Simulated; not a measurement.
# States layer by layer in 1T-PbCl₂ monolayer

The density of states of 1T-PbCl₂ monolayer, projected onto the atoms of each layer (PBE-D4, 18 × 18 k-points in the plane). Symbols along the top name the layers, the dashed line is the valence edge. The brightest or darkest 1 % of values share one colour.

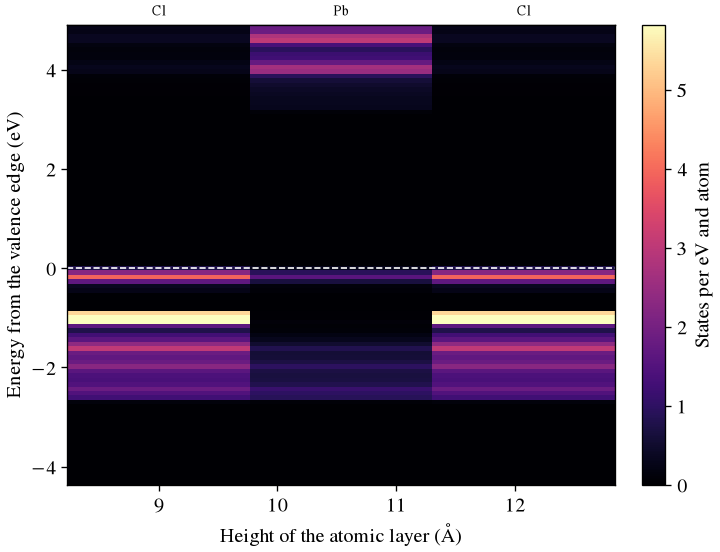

On this mesh of k-points the gap is 3.14 eV, and no layer has states in it. In the top 1 eV of the valence band the Cl layers at 9.0 and 12.1 Å have the most states per atom (1.70 per eV), in the lowest 1 eV of the conduction band the Pb layer at 10.5 Å (0.82). Only some of the empty bands were computed, so the map stops below the last of them and may lack states near its top. Spin–orbit coupling is left out. Whether such a sheet can be made isn't tested here.

Measured cost: 24 s on 2 threads of Arm Neoverse V2, shared host (SCF, bands and DOS, PBE-D4, PbCl2, 3 atoms, k-mesh 18×18×1, cutoff 420 eV).
